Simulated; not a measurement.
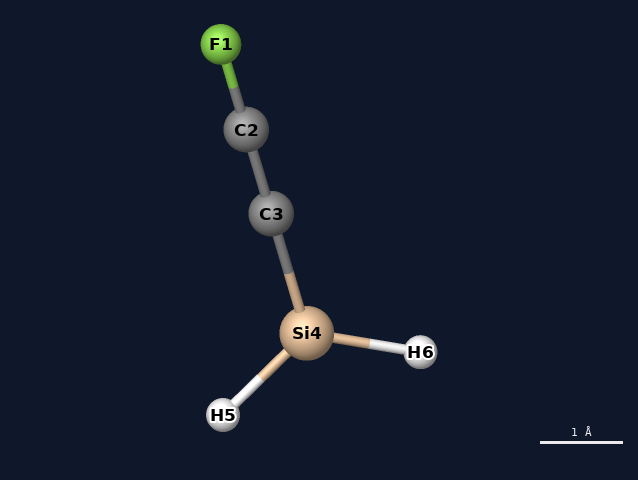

Atoms carry their numbers in the input. The species has charge +1 and is a spin singlet. The geometry was computed by an optimisation with PBE0-D4/def2-TZVP. No frequency run is at hand to confirm it as a minimum.

Estimate the angles F1–C2–C3, C2–C3–Si4, C3–Si4–H5, H5–Si4–H6.

```csv
angle,degrees
F1–C2–C3,180.0
C2–C3–Si4,180.0
C3–Si4–H5,119.6
H5–Si4–H6,120.7
```

Run time: the PBE0-D4/def2-TZVP run behind this (6 atoms in its input) took 11 s of wall time on 2 threads of Arm Neoverse V1. The host was shared, so the time is rough. The program was a development build.
